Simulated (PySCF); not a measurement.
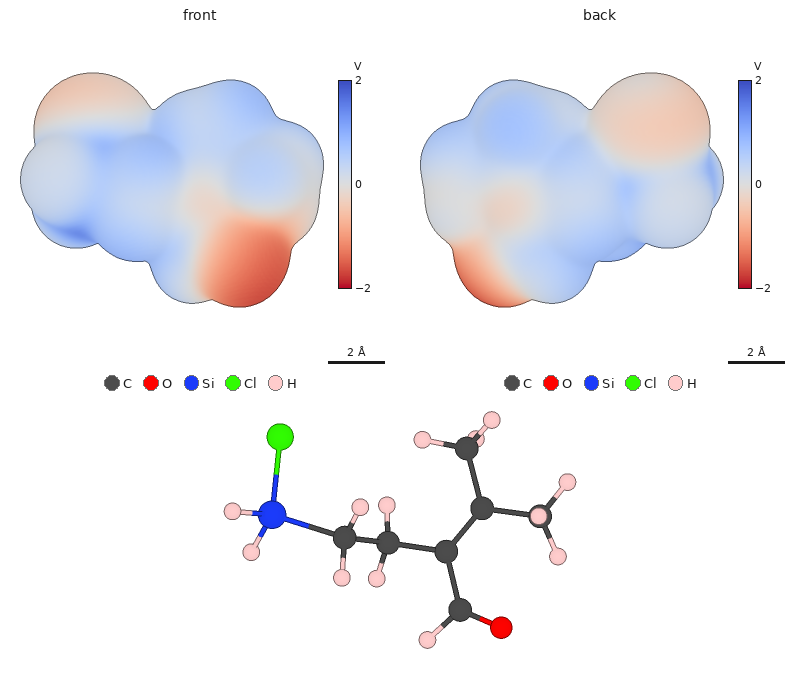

Figure. C7H13ClOSi. The molecular electrostatic potential painted on the density surface at 0.001 e/bohr³, seen from the front and from behind; red is negative and blue positive. The bare structure is drawn below in the same view.

Geometry: GFN2-xTB.

Method: PBE0/pcSseg-1, SCF density, gas phase, non-relativistic (PySCF 2.14.0).

```xyz
23

C    -2.8790   -0.3972    0.6730
C    -1.4703    0.0857    0.5896
C    -1.3211    1.5770    0.5839
C    -0.4048   -0.7464    0.5434
C    -0.5352   -2.1976    0.5179
O    -1.5487   -2.8527    0.4267
C     1.0137   -0.2383    0.4737
C     1.4824   -0.1468   -0.9866
Si    3.1522    0.7441   -1.1837
Cl    2.9015    2.6464   -0.5495
H    -3.2648   -0.5683   -0.3329
H    -2.9497   -1.3436    1.2018
H    -3.5078    0.3473    1.1571
H    -2.2285    2.0430    0.2066
H    -0.4820    1.9100   -0.0197
H    -1.1649    1.9325    1.6035
H     0.4446   -2.7157    0.5865
H     1.0921    0.7358    0.9548
H     1.6697   -0.9230    1.0160
H     1.5377   -1.1531   -1.4035
H     0.7191    0.3782   -1.5665
H     3.5585    0.7833   -2.5858
H     4.1808    0.1267   -0.3505
```

Which sites attract a positive test charge, and which a negative one?

Answer. A positive charge is drawn to the negative regions and a negative charge to the positive ones. The most negative region (about −1.6 V) lies over O6, the most positive (about +1.2 V) over Si9. O6 is a likely acceptor of a hydrogen bond.

What dipole moment does the calculation give?

Answer. Its dipole moment is 1.59 D.

Timing: the PBE0/pcSseg-1 NMR shielding run behind this (23 atoms in its input) took 95 s of wall time on one thread of Arm Neoverse V1, with a peak memory of 1.1 GiB. The host was shared, so the time is rough.
